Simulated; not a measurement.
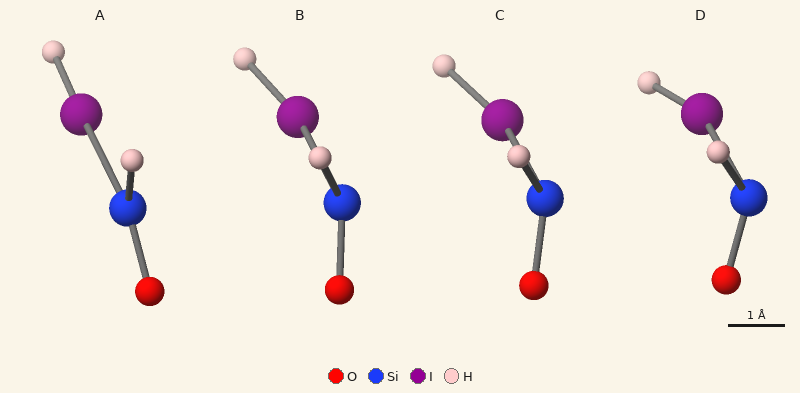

4 geometries from one relaxation of SiH₂OI (charge −1), in shuffled order. The picture is a ball-and-stick view, seen from a free direction.

Theory: RKS PBE-D4/def2-SVPD. Settings: force threshold 0.03 eV/Å; at most 250 steps.

Question: Put them in the order of the run, from the start to the converged end.

Answer: D, C, B, A. They are steps 0, 2, 4, 11, at +65.0 kJ/mol, +11.1 kJ/mol, +4.95 kJ/mol relative to the last. After 10 accepted moves (11 points after the start) the energy has fallen by 65.0 kJ/mol. Largest force component: 2.4 eV/Å at the start, 0.013 eV/Å at the end. The line search rejected the trial step at point 7 of the run, counted from 0. An H atom moves most after the best rigid fit: 0.69 Å. Largest moves by element: H 0.69 Å, O 0.68 Å, I 0.53 Å, Si 0.43 Å. Some distances before and after: I–Si 2.620 → 3.033 Å, H–I 1.700 → 1.812 Å, H–Si 1.505 → 1.591 Å, O–Si 1.545 → 1.597 Å. Among the angles between lasting bonds that change: O–Si–I 114.7° → 139.7°, Si–I–H 160.2° → 175.3°, I–Si–H 97.0° → 111.4°. The run took 20 s on 2 threads of Arm Neoverse V2, with other jobs on the host.
